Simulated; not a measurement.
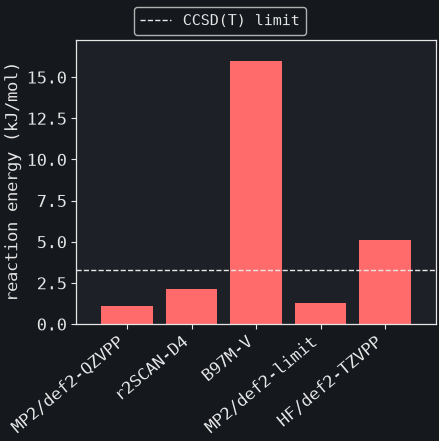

Electronic reaction energy of CH₄BClSe (CB(Cl)[SeH]) + CH₃AlZn ([CH2]1[AlH][Zn]1) → C₂H₅AlZn ([CH3][Al]1[CH2][Zn]1) + BH₂SeCl (ClB[SeH]) (SMILES in brackets) at several levels (functionals in def2-TZVPP unless a basis is named), isolated molecules at PBE0-D4 triple-zeta geometries, minima by their frequencies, no zero-point or thermal terms. The line is frozen-core CCSD(T) at the basis limit (MP2 extrapolated from triple and quadruple zeta, plus CCSD(T) less MP2 in a smaller set). Choice of cores on heavy atoms: Zn/Cu 3s3p. The distance of MP2/def2-QZVPP to the limit includes basis error.

Question: What do zero-point energy and temperature add?

Answer: Zero-point change 2.6 kJ/mol; at 298.15 K and 1 bar the CCSD(T) limit plus thermal terms gives an enthalpy of reaction of 6.4 and a free energy of 4.2 kJ/mol (harmonic PBE0-D4 modes, ideal gas).

Question: Give the values.

Answer:
| level | kJ/mol | less CCSD(T) limit |
| --- | --- | --- |
| MP2/def2-QZVPP | 1.1 | −2.1 |
| r2SCAN-D4 | 2.1 | −1.2 |
| B97M-V | 16.0 | 12.7 |
| MP2/def2-limit | 1.3 | −2.0 |
| HF/def2-TZVPP | 5.1 | 1.9 |
| CCSD(T) limit | 3.3 | 0.0 |

Caveats: no scalar relativity up to krypton; outer-core shells are correlated without core-valence functions, which makes the correlated values less sure.
